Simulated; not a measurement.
# Phonons of TiC

A single layer of TiC with a square cell, 2.2 Å from its lowest to its highest nuclei, a = 2.993 Å in the plane. The phonons were computed with PBE by density-functional perturbation theory on 4 × 4 × 1 wavevectors (a plane-wave cutoff of 420 eV and 16 × 16 × 1 k-points). The density of states beside it is slightly smoothed.

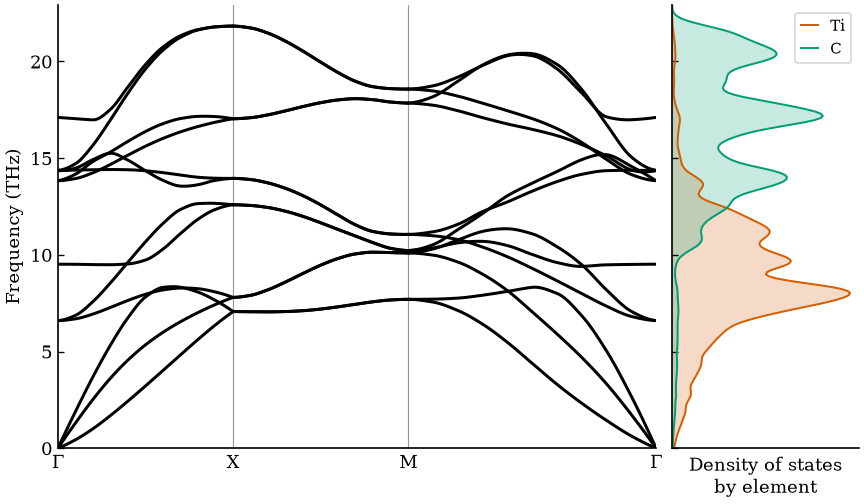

## Exercises

1. How many atoms does the primitive cell hold, judging by the number of branches?
2. What is the highest frequency on the path, in THz and in cm⁻¹?

## Answers

1. Four: there are 12 branches, three for each atom.
2. 21.83 THz, which is 728 cm⁻¹.

In the lowest 30 % of the frequency range Ti has 86 % of the density of states, in the highest quarter C has 96 %.

Run time: 15 min on 4 threads of Arm Neoverse V2, shared host (DFPT phonons, PBE, TiC, 4 atoms, k-mesh 16×16×1, cutoff 420 eV, q-mesh 4×4×1).
